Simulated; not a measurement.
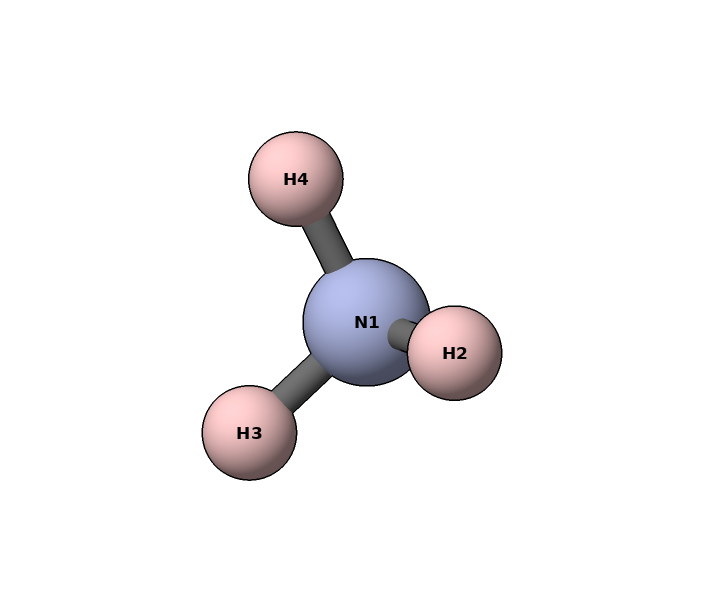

The questions are on Mulliken charges. The geometry was computed by an optimisation with PBE0-D4/def2-TZVP. Method: RKS PBE0-D4/def2-TZVP.

Give the Mulliken charges atom by atom.

| atom | value (e) |
| --- | --- |
| N1 | −0.70 |
| H2 | 0.23 |
| H3 | 0.23 |
| H4 | 0.23 |

Mulliken values depend strongly on the basis set and can even reverse the polarity of a bond.

Run time: the PBE0-D4/def2-TZVP relaxation behind this (4 atoms in its input) took 0.8 s on 4 threads of Arm Neoverse V1. The host was shared with other jobs. The program was a development build.
